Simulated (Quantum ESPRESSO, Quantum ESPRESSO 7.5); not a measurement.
**1T-SnSSe, 2 layers, AA stacking, stepped through the field along the normal**

Wanted: a table for 1T-SnSSe, 2 layers, AA stacking against the field along the normal, and what can be fitted to it.

Program: Quantum ESPRESSO 7.5. Level of theory: plane-wave DFT, PBE, GBRV ultrasoft pseudopotentials (geometry by pw.x at PBE-D3(BJ), GBRV ultrasoft). Results are calculated unless marked as measured.

## 1. The structure

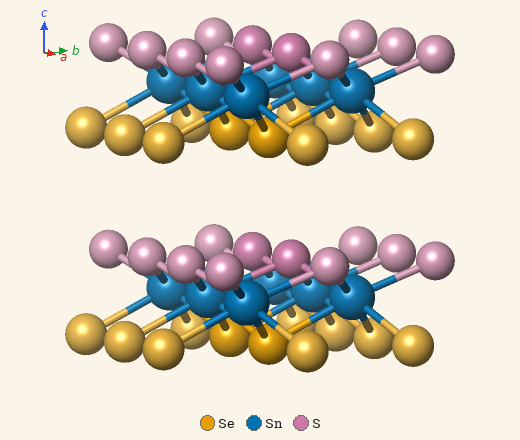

Start, viewed from the side, with the c axis up; selenium orange, tin blue, sulfur pink. 2×1×1 cells are drawn. Some periodic images of atoms are drawn too.

The cell holds 6 atoms: 2 Se, 2 Sn and 2 S. Cell: a = 3.785 Å, b = 3.785 Å, c = 24.296 Å, α = 90.0°, β = 90.0°, γ = 120.0°. It derives from SnSSe. Vacuum lies along c.

Set-up: Cell and atoms are relaxed without a field with a D3(BJ) correction and then held. Sawtooth field with dipole correction, 17 Å of vacuum in the starting cell, Fermi-Dirac smearing of 0.002 Ry; bands along a path at each field.

Members -0.05, 0.1, -0.1, 0.2, -0.2, 0.3 and -0.3 took the same steps and show in the table alone.

This sheet is a model structure: its symmetry is held, and its stability is not tested here.

## 2. Variable-cell relaxation of the reference

What the set-up leaves free in this member is relaxed.

The input, ref.relax.in:

```
&control
  prefix = 'ref.relax'
  outdir = './out'
  pseudo_dir = './pseudo'
  nstep = 80
  forc_conv_thr = 0.0004
  calculation = 'vc-relax'
  etot_conv_thr = 1e-06
/
&system
  ibrav = 0
  nat = 6
  ntyp = 3
  ecutwfc = 50
  ecutrho = 250
  vdw_corr = 'grimme-d3'
  dftd3_version = 4
  occupations = 'smearing'
  smearing = 'fd'
  degauss = 0.004
/
&electrons
  conv_thr = 1e-09
  mixing_beta = 0.4
  electron_maxstep = 120
  mixing_mode = 'plain'
/
&ions
/
&cell
  cell_dofree = '2Dxy'
  press_conv_thr = 0.3
/
ATOMIC_SPECIES
  Se  78.9710  se_pbe_v1.uspp.F.UPF
  Sn  118.7100  sn_pbe_v1.4.uspp.F.UPF
  S   32.0600  s_pbe_v1.4.uspp.F.UPF
CELL_PARAMETERS angstrom
  3.78500000000000 0.00000000000000 0.00000000000000
  -1.89250000000000 3.27790615332410 0.00000000000000
  0.00000000000000 0.00000000000000 24.29574204000719
ATOMIC_POSITIONS crystal
  Se  0.666666666700 0.333333333300 0.349855542012
  Sn  0.000000000000 0.000000000000 0.397330685069
  S   0.333333333300 0.666666666700 0.434144839151
  Se  0.666666666700 0.333333333300 0.565855160849
  Sn  0.000000000000 0.000000000000 0.613330303906
  S   0.333333333300 0.666666666700 0.650144457988
K_POINTS automatic
  12 12 1 0 0 0
```

On the command line:

```sh
$ OMP_NUM_THREADS=1 mpirun -n 4 pw.x -nk 4 -in ref.relax.in > ref.relax.out
```

What it wrote:

```text
Program PWSCF v.7.5 starts
[citation notice left out]

     Parallel version (MPI & OpenMP), running on       4 processor cores
     Number of MPI processes:                 4
     Threads/MPI process:                     1

     MPI processes distributed on     1 nodes
[...]
Current dimensions of program PWSCF are:
     Max number of different atomic species (ntypx) = 10
     Max number of k-points (npk) =  40000
     Max angular momentum in pseudopotentials (lmaxx) =  4
     Message from routine setup:
     using ibrav=0 with symmetry is DISCOURAGED, use correct ibrav instead

     K-points division:     npool     =       4
     Subspace diagonalization in iterative solution of the eigenvalue problem:
     a serial algorithm will be used

     G-vector sticks info
     --------------------
     sticks:   dense  smooth     PW     G-vecs:    dense   smooth      PW
     Sum         871     703    199               135441    97017   15321

     Using Slab Decomposition

     bravais-lattice index     =            0
     lattice parameter (alat)  =       7.1526  a.u.
     unit-cell volume          =    2034.1790 (a.u.)^3
     number of atoms/cell      =            6
     number of atomic types    =            3
     number of electrons       =        52.00
     number of Kohn-Sham states=           31
     kinetic-energy cutoff     =      50.0000  Ry
     charge density cutoff     =     250.0000  Ry
     scf convergence threshold =      1.0E-09
     mixing beta               =       0.4000
     number of iterations used =            8  plain     mixing
     energy convergence thresh.=      1.0E-06
     force convergence thresh. =      4.0E-04
     press convergence thresh. =      3.0E-01
     Exchange-correlation=  SLA  PW   PBX  PBC
                           (   1   4   3   4   0   0   0)
     nstep                     =           80

     celldm(1)=   7.152613  celldm(2)=   0.000000  celldm(3)=   0.000000
     celldm(4)=   0.000000  celldm(5)=   0.000000  celldm(6)=   0.000000

     crystal axes: (cart. coord. in units of alat)
               a(1) = (   1.000000   0.000000   0.000000 )
               a(2) = (  -0.500000   0.866025   0.000000 )
               a(3) = (   0.000000   0.000000   6.418954 )

     reciprocal axes: (cart. coord. in units 2 pi/alat)
               b(1) = (  1.000000  0.577350 -0.000000 )
               b(2) = (  0.000000  1.154701  0.000000 )
               b(3) = (  0.000000 -0.000000  0.155789 )

     PseudoPot. # 1 for Se read from file:
     ./pseudo/se_pbe_v1.uspp.F.UPF
     Pseudo is Ultrasoft + core correction, Zval =  6.0
     Generated by new atomic code, or converted to UPF format
     Using radial grid of  877 points,  6 beta functions with:
                l(1) =   0
                l(2) =   0
                l(3) =   1
                l(4) =   1
                l(5) =   2
                l(6) =   2
     Q(r) pseudized with  8 coefficients,  rinner =    1.300   1.300   1.300
                                                       1.300   1.300

     PseudoPot. # 2 for Sn read from file:
     ./pseudo/sn_pbe_v1.4.uspp.F.UPF
     Pseudo is Ultrasoft + core correction, Zval = 14.0
     Generated by new atomic code, or converted to UPF format
     Using radial grid of  891 points,  6 beta functions with:
                l(1) =   0
                l(2) =   0
                l(3) =   1
                l(4) =   1
                l(5) =   2
                l(6) =   2
     Q(r) pseudized with  8 coefficients,  rinner =    1.350   1.350   1.350
                                                       1.350   1.350

     PseudoPot. # 3 for S  read from file:
     ./pseudo/s_pbe_v1.4.uspp.F.UPF
     Pseudo is Ultrasoft + core correction, Zval =  6.0
     Generated by new atomic code, or converted to UPF format
     Using radial grid of  907 points,  6 beta functions with:
                l(1) =   0
                l(2) =   0
                l(3) =   1
                l(4) =   1
                l(5) =   2
                l(6) =   2
     Q(r) pseudized with  8 coefficients,  rinner =    1.300   1.300   1.300
                                                       1.300   1.300

     atomic species   valence    mass     pseudopotential
     Se                6.00    78.97100     Se( 1.00)
     Sn               14.00   118.71000     Sn( 1.00)
     S                 6.00    32.06000     S ( 1.00)

      6 Sym. Ops. (no inversion) found

   Cartesian axes

     site n.     atom                  positions (alat units)
         1        Se     tau(   1) = (   0.5000000   0.2886751   2.2457067  )
         2        Sn     tau(   2) = (   0.0000000   0.0000000   2.5504475  )
         3        S      tau(   3) = (  -0.0000000   0.5773503   2.7867559  )
         4        Se     tau(   4) = (   0.5000000   0.2886751   3.6321984  )
         5        Sn     tau(   5) = (   0.0000000   0.0000000   3.9369392  )
         6        S      tau(   6) = (  -0.0000000   0.5773503   4.1732476  )

     --------------------------------------------
     DFT-D3 Dispersion Correction (3-body terms):
     --------------------------------------------
       Reference C6 values for interpolation:

         atom   Coordination number   C6
         S          0.000           268.01
         S          0.995           261.99
         S          1.990           251.62
         Se         0.000           427.35
         Se         0.990           427.57
         Se         1.981           421.05
         Sn         0.000          1255.14
         Sn         0.951          1084.09
         Sn         1.950          1010.83
         Sn         2.926           818.29
         Sn         3.912           672.20

       Values used:

         atom   Coordination number  R0_AB[au]  C6      C8
         Se         4.029            3.332    421.05  29958.36
         Sn         6.868            3.957    672.20  84369.06
         S          3.984            3.128    251.62  12327.25
         Se         4.089            3.332    421.05  29958.36
         Sn         6.857            3.957    672.20  84369.06
         S          3.936            3.128    251.62  12327.25

         Molecular C6 ( Ry / a.u.^6 ) =     15514.30

     number of k points=    19  Fermi-Dirac smearing, width (Ry)=  0.0040
                       cart. coord. in units 2pi/alat
        k(    1) = (   0.0000000   0.0000000   0.0000000), wk =   0.0138889
        k(    2) = (   0.0000000   0.0962250   0.0000000), wk =   0.0833333
        k(    3) = (   0.0000000   0.1924501   0.0000000), wk =   0.0833333
[...]
Cell gradient error     =      4.6E+00 kbar

     number of scf cycles    =   3
     number of bfgs steps    =   2

     enthalpy           old  =    -453.9728495020 Ry
     enthalpy           new  =    -454.0806530425 Ry

     CASE: enthalpy          _new < enthalpy          _old

     new trust radius        =       0.2241069129 bohr
     new conv_thr            =       0.0000000010 Ry

     new unit-cell volume =   2267.08434 a.u.^3 (   335.94724 Ang^3 )
     density =      2.27115 g/cm^3

CELL_PARAMETERS (angstrom)
   3.995812838   0.000000000   0.000000000
  -1.997906419   3.460475427   0.000000000
   0.000000000   0.000000000  24.295742040

ATOMIC_POSITIONS (crystal)
Se               0.6666666667        0.3333333333        0.3363119120
Sn              -0.0000000000       -0.0000000000        0.3964362386
S                0.3333333333        0.6666666667        0.4487274556
Se               0.6666666667        0.3333333333        0.5522440286
Sn              -0.0000000000       -0.0000000000        0.6122752026
S                0.3333333333        0.6666666667        0.6646661517

[...]
NEW-OLD atomic charge density approx. for the potential
     New effective cutoffs (rho, wfc):  248.61   49.83

     negative rho (up, down):  5.804E-04 0.000E+00

     total cpu time spent up to now is      243.3 secs

     per-process dynamical memory:   147.0 Mb

[...]
!    total energy              =    -454.11652312 Ry
[...]
Total force =     0.053687     Total SCF correction =     0.000042
[...]
number of bfgs steps    =   3
[...]
new trust radius        =       0.1157205199 bohr
[...]
!    total energy              =    -454.12483432 Ry
[...]
Total force =     0.020554     Total SCF correction =     0.000112
[...]
number of bfgs steps    =   4
[...]
new trust radius        =       0.1030303832 bohr
[...]
!    total energy              =    -454.13217384 Ry
[...]
Total force =     0.006443     Total SCF correction =     0.000020
[...]
number of bfgs steps    =   5
[...]
new trust radius        =       0.1133334215 bohr
[...]
!    total energy              =    -454.16311763 Ry
[...]
Total force =     0.006181     Total SCF correction =     0.000058
[...]
number of bfgs steps    =  18
[...]
new trust radius        =       0.0078240436 bohr
[...]
Self-consistent Calculation

     iteration #  1     ecut=    50.00 Ry     beta= 0.40
     Davidson diagonalization with overlap
     ethr =  1.00E-06,  avg # of iterations =  4.4

     Threshold (ethr) on eigenvalues was too large:
     Diagonalizing with lowered threshold

     Davidson diagonalization with overlap
     ethr =  6.93E-08,  avg # of iterations =  4.3

     negative rho (up, down):  2.651E-04 0.000E+00

     total cpu time spent up to now is     1575.8 secs

     total energy              =    -454.16315743 Ry
     estimated scf accuracy    <       0.00003484 Ry

[...]
iteration # 10     ecut=    50.00 Ry     beta= 0.40
[...]
negative rho (up, down):  2.655E-04 0.000E+00

[...]
End of self-consistent calculation

          k = 0.0000 0.0000 0.0000 ( 11995 PWs)   bands (ev):

   -21.0766 -21.0766 -21.0372 -21.0197 -21.0197 -20.8956 -20.8956 -20.8555
   -20.8386 -20.8386 -13.6244 -13.3834 -12.1350 -11.8463  -5.6525  -5.0815
    -1.5539  -0.8391  -0.8391  -0.5947  -0.5947  -0.5256   0.1428   0.1428
     0.3271   0.3271   1.7574   2.5154   3.4775   3.7473   4.9486

          k =-0.0000 0.0977 0.0000 ( 12056 PWs)   bands (ev):

   -21.0800 -21.0734 -21.0349 -21.0222 -21.0197 -20.8988 -20.8924 -20.8533
   -20.8412 -20.8387 -13.5520 -13.3113 -12.0809 -11.7951  -5.6420  -5.1154
    -1.6049  -1.2805  -1.0850  -0.9912  -0.7457  -0.5314  -0.3006  -0.0552
     0.1202   0.3149   2.1772   2.6667   3.9109   4.1471   4.8620

          k =-0.0000 0.1953 0.0000 ( 12106 PWs)   bands (ev):

   -21.0898 -21.0647 -21.0310 -21.0254 -21.0191 -20.9083 -20.8835 -20.8498
   -20.8443 -20.8382 -13.3391 -13.0999 -11.9302 -11.6537  -5.6535  -5.2577
    -2.4127  -2.0403  -1.4412  -1.3448  -1.1483  -1.0961  -0.9625  -0.2550
     0.0310   0.2519   2.4454   2.7279   4.2152   4.5852   5.2698

          k =-0.0000 0.2930 0.0000 ( 12114 PWs)   bands (ev):

   -21.1047 -21.0550 -21.0377 -21.0158 -21.0155 -20.9227 -20.8735 -20.8568
   -20.8350 -20.8345 -13.0018 -12.7659 -11.7202 -11.4610  -5.8368  -5.5824
    -3.3346  -2.9238  -2.0494  -1.7410  -1.6784  -1.4897  -1.0485  -0.2896
    -0.1104   0.1386   2.0062   2.4074   4.3761   4.7879   5.8253

          k =-0.0000 0.3906 0.0000 ( 12150 PWs)   bands (ev):

   -21.1208 -21.0495 -21.0447 -21.0078 -21.0049 -20.9384 -20.8677 -20.8639
   -20.8278 -20.8237 -12.5775 -12.3478 -11.5208 -11.2866  -6.3019  -6.0705
    -3.9837  -3.6157  -2.5110  -2.0773  -1.9531  -1.8247  -0.8969  -0.4046
    -0.2537   0.0167   1.5218   1.8734   4.4264   4.7184   5.6878

          k =-0.0000 0.4883 0.0000 ( 12158 PWs)   bands (ev):

   -21.1328 -21.0494 -21.0478 -20.9999 -20.9967 -20.9502 -20.8686 -20.8659
   -20.8200 -20.8156 -12.1486 -11.9293 -11.4279 -11.2177  -6.7811  -6.5530
    -4.4135  -4.0693  -2.5960  -2.2975  -2.0444  -1.9948  -0.8391  -0.5448
    -0.3560  -0.0729   1.1888   1.4889   4.3386   4.6000   5.4713

[...]
the Fermi energy is     0.7188 ev

!    total energy              =    -454.16317423 Ry
     estimated scf accuracy    <          4.9E-11 Ry
     smearing contrib. (-TS)   =      -0.00000619 Ry
     internal energy E=F+TS    =    -454.16316804 Ry

     The total energy is F=E-TS. E is the sum of the following terms:
     one-electron contribution =   -1942.78794041 Ry
     hartree contribution      =     989.19983868 Ry
     xc contribution           =    -162.43129341 Ry
     ewald contribution        =     661.98155571 Ry
     DFT-D3 Dispersion         =      -0.12532862 Ry

     convergence has been achieved in  10 iterations

     negative rho (up, down):  2.655E-04 0.000E+00

     Forces acting on atoms (cartesian axes, Ry/au):

     atom    1 type  1   force =     0.00000000    0.00000000   -0.00204656
     atom    2 type  2   force =     0.00000000    0.00000000    0.00141920
     atom    3 type  3   force =    -0.00000000    0.00000000    0.00077050
     atom    4 type  1   force =    -0.00000000    0.00000000    0.00201439
     atom    5 type  2   force =     0.00000000    0.00000000   -0.00037169
     atom    6 type  3   force =     0.00000000   -0.00000000   -0.00178584

     Total force =     0.003766     Total SCF correction =     0.000045

     Computing stress (Cartesian axis) and pressure

     negative rho (up, down):  2.655E-04 0.000E+00
          total   stress  (Ry/bohr**3)                   (kbar)     P=       -1.60
  -0.00000045  -0.00000000   0.00000000           -0.07       -0.00        0.00
   0.00000000  -0.00000045   0.00000000            0.00       -0.07        0.00
   0.00000000   0.00000000  -0.00003167            0.00        0.00       -4.66

     Energy error            =      5.7E-05 Ry
     Gradient error          =      2.0E-03 Ry/Bohr
     Cell gradient error     =      6.6E-02 kbar

     number of scf cycles    =  20
     number of bfgs steps    =  19

     enthalpy           old  =    -454.1631176252 Ry
     enthalpy           new  =    -454.1631742264 Ry

     CASE: enthalpy          _new < enthalpy          _old

     new trust radius        =       0.0172128959 bohr
     new conv_thr            =            5.1E-11 Ry

     new unit-cell volume =   1975.20362 a.u.^3 (   292.69498 Ang^3 )
     density =      2.60677 g/cm^3

CELL_PARAMETERS (angstrom)
   3.729728642   0.000000000   0.000
```

The job ended after 33 min (4 MPI ranks of Arm Neoverse V1, shared host; peak memory 1.2 GiB; 2.2 h of CPU time).

Step by step (22 of 25):

```csv
step,energy less that of the first step (eV),largest force (eV/Å),volume (Å³)
1,0.0000,5.1997,301.43
2,-2.7021,3.3353,316.66
3,-4.1688,1.8631,329.53
4,-4.6569,0.8019,335.95
6,-4.8698,0.1021,330.93
7,-4.9756,0.3789,323.04
8,-5.0895,0.5617,311.38
9,-5.1549,0.4224,299.38
10,-5.1640,0.2157,299.65
11,-5.1682,0.2010,300.16
12,-5.1739,0.2329,300.27
14,-5.2011,0.4470,299.55
15,-5.2239,0.5305,298.42
16,-5.2518,0.5459,296.66
17,-5.2798,0.4076,294.13
18,-5.2889,0.1959,292.96
19,-5.2908,0.0904,292.68
20,-5.2916,0.0526,292.67
22,-5.2920,0.0223,292.72
23,-5.2920,0.0058,292.72
24,-5.2920,0.0014,292.72
25,-5.2694,0.0014,292.72
```

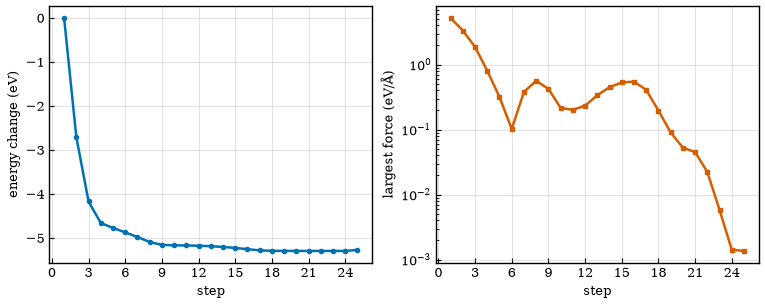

Energy and largest force along the relaxation.

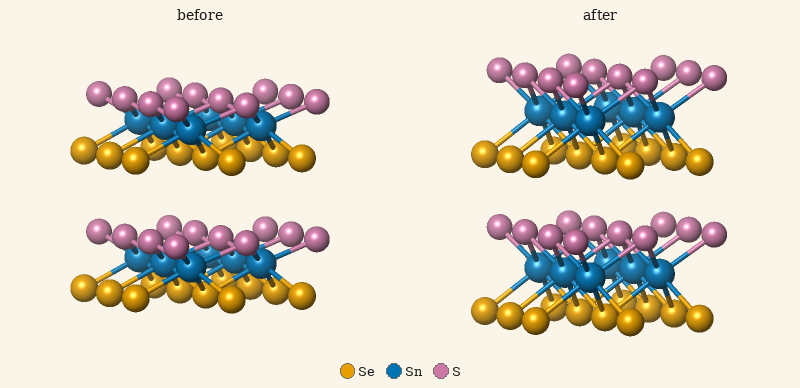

The structure before and after the relaxation, drawn at the same scale.

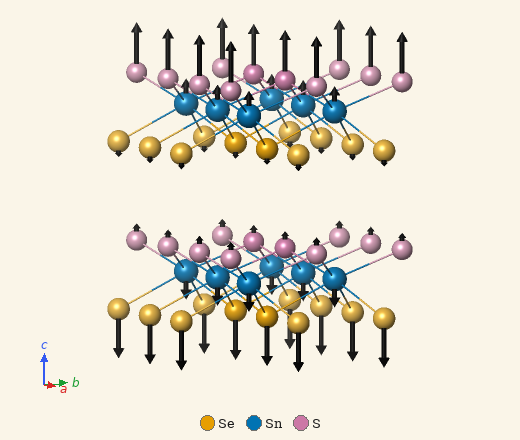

Displacements in the relaxation, exaggerated, measured against the changing cell; the longest in the cell stands for 0.90 Å. 2×1×1 cells are drawn. Some periodic images of atoms are drawn too.

```csv
cell as run,before,after,change
a (Å),3.785,3.730,-1.5 %
b (Å),3.785,3.730,-1.5 %
```

The atoms that moved most (Å, along periodic axes as changes of fractional coordinates times the final cell, across vacuum about the mean position):

```csv
atom,dx,dy,dz,length
S6,0.000,0.000,0.904,0.904
Se1,0.000,0.000,-0.870,0.870
Sn2,0.000,0.000,-0.399,0.399
Sn5,0.000,0.000,0.329,0.329
S3,0.000,0.000,0.176,0.176
Se4,0.000,0.000,-0.141,0.141
```

 The last row is no step: it is a fresh SCF in the final cell with a new plane-wave basis, +23 meV from the row before, a sign that the cell is biased by the basis (Pulay stress).

Numbers from this step:

* free energy: -6179.1826 eV
* Fermi energy: 0.7101 eV

[end of part 1 of 4]

[Logs are printed without paths, hosts, clocks, repeated set-up lines and the standing remarks that a program may print on its own settings, such as how far it seeks lower states.]

[Hosts, paths, dates, database ids (printed as entryN), source tags and the programs' standing remarks are cut or masked in the printed files.]

[Maps of the electrostatic potential energy from the unnamed code leave out the sawtooth potential of an applied field or a dipole correction, so their vacuum need not be flat; planar profiles and work functions include it.]
